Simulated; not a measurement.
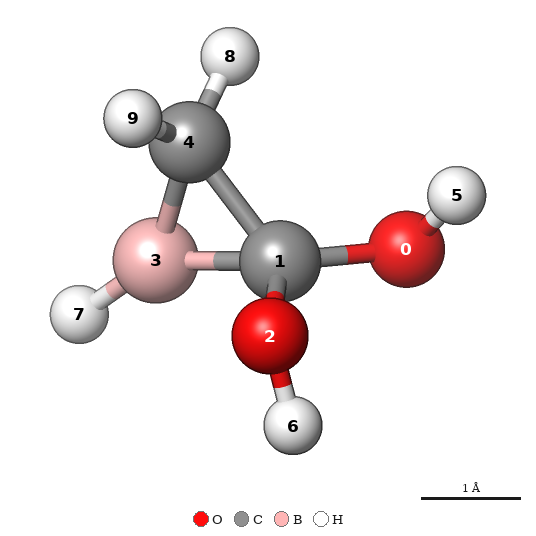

Starting geometry of the run. Atoms are numbered from 0, in the order of the input.

Input file:

```yaml
crystal:
  periodic: [false, false, false]
  atoms:
    - {symbol: O, position_ang: [-0.841282, -0.581748, -1.312217]}
    - {symbol: C, position_ang: [0.069755, -0.216214, -0.340977]}
    - {symbol: O, position_ang: [1.379457, -0.036377, -0.797033]}
    - {symbol: B, position_ang: [-0.054459, -0.632887, 1.134400]}
    - {symbol: C, position_ang: [-0.316076, 0.817525, 0.700891]}
    - {symbol: H, position_ang: [-0.957593, 0.169777, -1.907148]}
    - {symbol: H, position_ang: [1.704988, -0.895966, -1.085336]}
    - {symbol: H, position_ang: [0.099839, -1.418234, 2.007033]}
    - {symbol: H, position_ang: [-1.363434, 1.112035, 0.656424]}
    - {symbol: H, position_ang: [0.361806, 1.630989, 0.946963]}
basis:
  gaussian: {orbitals: "6-31G*"}
hamiltonian: {xc: {name: r2SCAN}, dispersion: rvv10}
md: {timestep: 0.5 fs, n_steps: 30, ensemble: nvt_nose_hoover, temperature: 300, initial_velocities: maxwell_boltzmann, seed: 828}
```

It was started with:

```sh
dft run in.yaml --threads 2 --pin off --events-out ev --progress --plain --max-ram 4352MiB
```

What the program printed (its end):

```
mean field -6917.62590777 eV, -254.2180631752 hartree, gradient 9.1e-6 eV, S^2 0.000000; 1 other end points of the search recorded, 0 dependent functions left out
the calculation of the forces begins
reference -6917.62591412 eV, -254.2180634087 hartree; 19, 19 occupied and 66, 66 virtual orbitals, 965 factors
md step    30: t =    15.00 fs  T =   150.7 K  F+E_penalty+E_count = -6917.62590777 eV  E_kin = 0.155792 eV  conserved = -6917.47148801 eV  (52 SCF iters)
Total energy: -6917.62591412 eV, -254.2180634087 hartree
Atom 0 at    -0.843894    -0.588282    -1.298174 Å, force     0.124167     0.287391    -0.100651 eV/Å
Atom 1 at     0.078015    -0.186033    -0.325604 Å, force     0.308739    -0.330098    -1.131877 eV/Å
Atom 2 at     1.403643    -0.047521    -0.828973 Å, force    -0.210418    -0.786566     0.108660 eV/Å
Atom 3 at    -0.067463    -0.646580     1.113043 Å, force     0.088881    -0.280363     1.837619 eV/Å
Atom 4 at    -0.310711     0.829064     0.722514 Å, force    -0.427849    -0.204110     0.080934 eV/Å
Atom 5 at    -0.866666     0.140727    -1.948669 Å, force    -0.092592    -0.071181    -0.003170 eV/Å
Atom 6 at     1.643178    -0.960907    -1.139332 Å, force    -0.189706     0.884489     0.277204 eV/Å
Atom 7 at    -0.045907    -1.411242     2.080918 Å, force     0.089139     0.470588    -0.943645 eV/Å
Atom 8 at    -1.387046     0.985456     0.714367 Å, force    -0.480944    -0.152584    -0.153292 eV/Å
Atom 9 at     0.136726     1.774882     0.982917 Å, force     0.790583     0.182435     0.028219 eV/Å
Dipole moment:    -0.027791     0.063505    -0.077254 e Å
```

The calculation finished and met its thresholds.

Run time: the calculation behind this (10 atoms in its input) took 2.2 min of wall time on 2 threads of Arm Neoverse V2. The host was shared, so the time is rough. The program was a development build.
